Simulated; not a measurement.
# CF3 (charge +1): single-point calculation

The run: single-point calculation of CF3, charge +1, multiplicity 3. Method and program: UKS PBE-D4/def2-TZVPP.

The geometry comes from this level: PBE0-D4/def2-TZVPP.

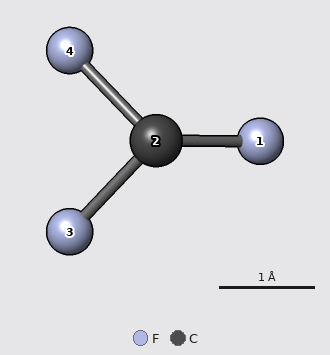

**Figure 1.** The structure (ball-and-stick view, seen on its broad side; atoms are numbered from 1 in the order of the input).

Input
```yaml
crystal:
  periodic: [false, false, false]
  atoms:
    - { symbol: F, position_ang: [-0.63996325, 1.12420959, -0.04175058] }
    - { symbol: C, position_ang: [-0.22018203, 0.00600127, -0.36353827] }
    - { symbol: F, position_ang: [-0.33190198, -0.98772675, 0.59426945] }
    - { symbol: F, position_ang: [1.15046727, -0.17668411, -0.2903806] }
magnetization:
  spin_polarized: true
  initial_magnetization: 2
total_charge: 1
basis:
  gaussian: { orbitals: def2-TZVPP }
hamiltonian:
  xc: pbe
  dispersion: d4
```

Hardware: 2 threads of Oxide Virtual Turin-like (Zen 5), 32 GiB of memory available, shared host.

Launched with:
```bash
dft run input.yaml --threads 2 --pin off --max-ram 5120MiB --backend cpu --events-out ev --progress --plain --runs-dir out
```

What the program printed
```
Engine: dft, x86_64-unknown-linux-gnu
Functional definition: PBE
  parameter kappa = 0.804
  parameter beta = 0.06672455060314922
  exchange = pbe_x(kappa = kappa, mu = beta*pi^2/3)
  correlation = pbe_c(beta = beta)
648 factors; their error is unknown
mean field evaluation 1: about -9161.9505 eV, gradient 4.3e1 eV
mean field evaluation 2: about -9138.2576 eV, gradient 9.1e1 eV
mean field evaluation 4: about -9166.0415 eV, gradient 8.3e0 eV
mean field evaluation 8: about -9166.3026 eV, gradient 6.4e-1 eV
mean field evaluation 16: about -9166.2940 eV, gradient 9.2e-5 eV
mean field evaluation 32: about -9164.6603 eV, gradient 3.3e0 eV
mean field -9166.29398402 eV, -336.8550907756 hartree, gradient 2.7e-5 eV, S^2 2.003194; 5 other end points of the search recorded, 0 dependent functions left out
reference -9166.29400445 eV, -336.8550915264 hartree; 17, 15 occupied and 107, 109 virtual orbitals, 648 factors
Total energy: -9166.32431963 eV, -336.8562055887 hartree
```

Results in brief

| quantity | value |
| --- | --- |
| outcome | converged |
| total energy | −9166.3243 eV |
| mean-field energy | −9166.2940 eV |
| ⟨S²⟩ | 2.003 |
| SCF solution under orbital rotations | stable |
| wall time | 2.4 s (CPU time 4.3 s) |
| peak memory | 0.17 GiB |
